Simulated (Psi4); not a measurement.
**BF: single-point calculation**

System: BF (13768-60-0).
Method: BP86/def2-SVP, RKS (Psi4 1.11).

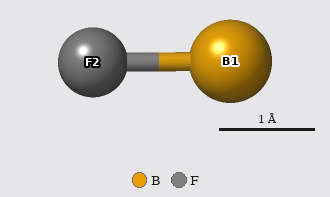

**Figure 1.** The structure as given in the input (ball-and-stick view, seen on its broad side; atoms are numbered from 1 in the order of the input). Bond lengths as drawn: B–F 1.45 Å.

The input (calc.inp)
```
memory 1.6 GB

molecule {
  0 1
  B
  F 1 1.4526
  units angstrom
  symmetry c1
}

set {
  reference rks
}

result = energy('bp86/def2-SVP')
```

Run on 1 thread of Intel Xeon @ 2.50GHz (Skylake/Cascade Lake), 64 GiB of memory available, shared host.

Launch command:
```bash
psi4 calc.inp calc.out -n 1
```

The program's output
```
Psi4 1.11 release

   => Loading Basis Set <=

    Name: DEF2-SVP
    Role: ORBITAL
    Keyword: BASIS

         ---------------------------------------------------------
                                   SCF
                              RKS Reference
                        1 Threads,   1525 MiB Core
         ---------------------------------------------------------

  ==> Geometry <==

    Molecular point group: c1
    Full point group: C_inf_v

    Geometry (in Angstrom), charge = 0, multiplicity = 1:

       Center              X                  Y                   Z               Mass
    ------------   -----------------  -----------------  -----------------  -----------------
         B            0.000000000000     0.000000000000    -0.919666372168    11.009305360000
         F            0.000000000000     0.000000000000     0.532933627832    18.998403162730

  Running in c1 symmetry.

  Rotational constants: A = ************  B =      1.14620  C =      1.14620 [cm^-1]
  Rotational constants: A = ************  B =  34362.19793  C =  34362.19793 [MHz]
  Nuclear repulsion =   16.393346055452295

  Charge       = 0
  Multiplicity = 1
  Electrons    = 14
  Nalpha       = 7
  Nbeta        = 7

  ==> Algorithm <==

  SCF Algorithm Type is DF.
  DIIS enabled.
  MOM disabled.
  Fractional occupation disabled.
  Guess Type is SAD.
  Energy threshold   = 1.00e-06
  Density threshold  = 1.00e-06
  Integral threshold = 1.00e-12

  ==> Primary Basis <==

  Basis Set: DEF2-SVP
    Blend: DEF2-SVP
    Number of shells: 12
    Number of basis functions: 28
    Number of Cartesian functions: 30
    Spherical Harmonics?: true
    Max angular momentum: 2

  ==> DFT Potential <==

   => LibXC <=

    Version 7.1.2

   => Composite Functional: BP86 <=

    BP86 GGA Exchange-Correlation Functional

    Deriv               =              1
    GGA                 =           TRUE
    Meta                =          FALSE

    Exchange Hybrid     =          FALSE
    MP2 Hybrid          =          FALSE

   => Exchange Functionals <=

    1.0000     XC_GGA_X_B88

   => Correlation Functionals <=

    1.0000     XC_GGA_C_P86

   => LibXC Density Thresholds  <==

    XC_GGA_C_P86:  1.00E-15
    XC_GGA_X_B88:  1.00E-15

   => Molecular Quadrature <=

    Radial Scheme          =       TREUTLER
    Pruning Scheme         =           NONE
    Nuclear Scheme         =       TREUTLER

    Blocking Scheme        =         OCTREE
    BS radius alpha        =              1
    Pruning alpha          =              1
    Radial Points          =             75
    Spherical Points       =            302
    Total Points           =          43614
    Total Blocks           =            393
    Max Points             =            256
    Max Functions          =             28
    Weights Tolerance      =       1.00E-15

   => Loading Basis Set <=

    Name: (DEF2-SVP AUX)
    Role: JKFIT
    Keyword: DF_BASIS_SCF

  ==> Integral Setup <==

  DFHelper Memory: AOs need 0.001 GiB; user supplied 1.084 GiB.
  SCF_SUBTYPE=INCORE selected. In-core MEM_DF algorithm will be used.
  Using in-core AOs.

  ==> MemDFJK: Density-Fitted J/K Matrices <==

    J tasked:                   Yes
    K tasked:                    No
    wK tasked:                   No
    Memory [MiB]:              1110
    Algorithm:                 Core
    Schwarz Cutoff:           1E-12
    Mask sparsity (%):       0.0000
    Fitting Condition:        1E-10

   => Auxiliary Basis Set <=

  Basis Set: (DEF2-SVP AUX)
    Blend: DEF2-UNIVERSAL-JKFIT
    Number of shells: 50
    Number of basis functions: 152
    Number of Cartesian functions: 182
    Spherical Harmonics?: true
    Max angular momentum: 4

  Cached 100.0% of DFT collocation blocks in 0.033 [GiB].

  Minimum eigenvalue in the overlap matrix is 5.2797971478E-02.
  Reciprocal condition number of the overlap matrix is 1.7925084150E-02.
    Using symmetric orthogonalization.

  ==> Pre-Iterations <==

  SCF Guess: Superposition of Atomic Densities via on-the-fly atomic UHF (no occupation information).

   -------------------------
    Irrep   Nso     Nmo
   -------------------------
     A         28      28
   -------------------------
    Total      28      28
   -------------------------

  ==> Iterations <==

                           Total Energy        Delta E     RMS |[F,P]|

   @DF-RKS iter SAD:  -124.08307512763560   -1.24083e+02   0.00000e+00
   @DF-RKS iter   1:  -124.51064030756130   -4.27565e-01   9.56307e-03 ADIIS/DIIS
   @DF-RKS iter   2:  -124.39300951781178    1.17631e-01   2.32788e-02 ADIIS/DIIS
   @DF-RKS iter   3:  -124.53345494153278   -1.40445e-01   1.93003e-03 ADIIS/DIIS
   @DF-RKS iter   4:  -124.53582751440322   -2.37257e-03   5.05467e-04 ADIIS/DIIS
   @DF-RKS iter   5:  -124.53591304477692   -8.55304e-05   4.87244e-05 DIIS
   @DF-RKS iter   6:  -124.53591382742857   -7.82652e-07   2.42026e-06 DIIS
   @DF-RKS iter   7:  -124.53591382943121   -2.00264e-09   2.29630e-07 DIIS
  Energy and wave function converged.

  ==> Post-Iterations <==

   Electrons on quadrature grid:
      Ntotal   =   14.0000067558 ; deviation = 6.756e-06

    Orbital Energies [Eh]
    ---------------------

    Doubly Occupied:

       1A    -24.340212     2A     -6.661835     3A     -1.102162
       4A     -0.503662     5A     -0.412887     6A     -0.412887
       7A     -0.265955

    Virtual:

       8A     -0.105509     9A     -0.105509    10A      0.060029
      11A      0.194922    12A      0.259908    13A      0.259908
      14A      0.321070    15A      0.930818    16A      0.930818
      17A      0.952540    18A      0.952540    19A      1.018286
      20A      1.208697    21A      1.208697    22A      1.366545
      23A      1.490485    24A      2.930634    25A      2.930662
      26A      3.086139    27A      3.086139    28A      3.459460

    Final Occupation by Irrep:
              A
    DOCC [     7 ]
    NA   [     7 ]
    NB   [     7 ]

  @DF-RKS Final Energy:  -124.53591382943121

   => Energetics <=

    Nuclear Repulsion Energy =             16.3933460554522945
    One-Electron Energy =                -204.1743973699153969
    Two-Electron Energy =                  77.5854608206584544
    DFT Exchange-Correlation Energy =     -14.3403233356265645
    Empirical Dispersion Energy =           0.0000000000000000
    VV10 Nonlocal Energy =                  0.0000000000000000
    Total Energy =                       -124.5359138294312089

Computation Completed

Properties will be evaluated at   0.000000,   0.000000,   0.000000 [a0]

Properties computed using the SCF density matrix

 Multipole Moments:

 ------------------------------------------------------------------------------------
     Multipole            Electronic (a.u.)      Nuclear  (a.u.)        Total (a.u.)
 ------------------------------------------------------------------------------------

 L = 1.  Multiply by 2.5417464519 to convert [e a0] to [Debye]
 Dipole X            :          0.0000000            0.0000000            0.0000000
 Dipole Y            :          0.0000000            0.0000000            0.0000000
 Dipole Z            :         -0.2146284            0.3742995            0.1596712
 Magnitude           :                                                    0.1596712

 ------------------------------------------------------------------------------------

	total time  =          1 seconds =       0.02 minutes

    Psi4 run time: 0:00:01.13
```

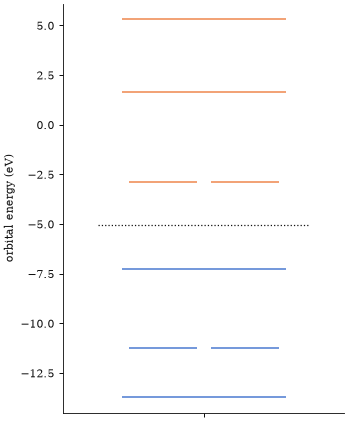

**Figure 2.** Orbital energies near the frontier; the dotted line parts filled from empty levels, and levels within 0.02 eV of each other stand side by side. Highest filled −7.24 eV, lowest empty −2.87 eV, 4.37 eV apart.

Key numbers

| quantity | value |
| --- | --- |
| outcome | converged |
| total energy | −124.535914 hartree |
| basis functions | 28 |
| HOMO | −7.24 eV |
| LUMO | −2.87 eV |
| dipole moment | 0.41 D |
| wall time | 2.4 s |
| peak memory | 0.23 GiB |
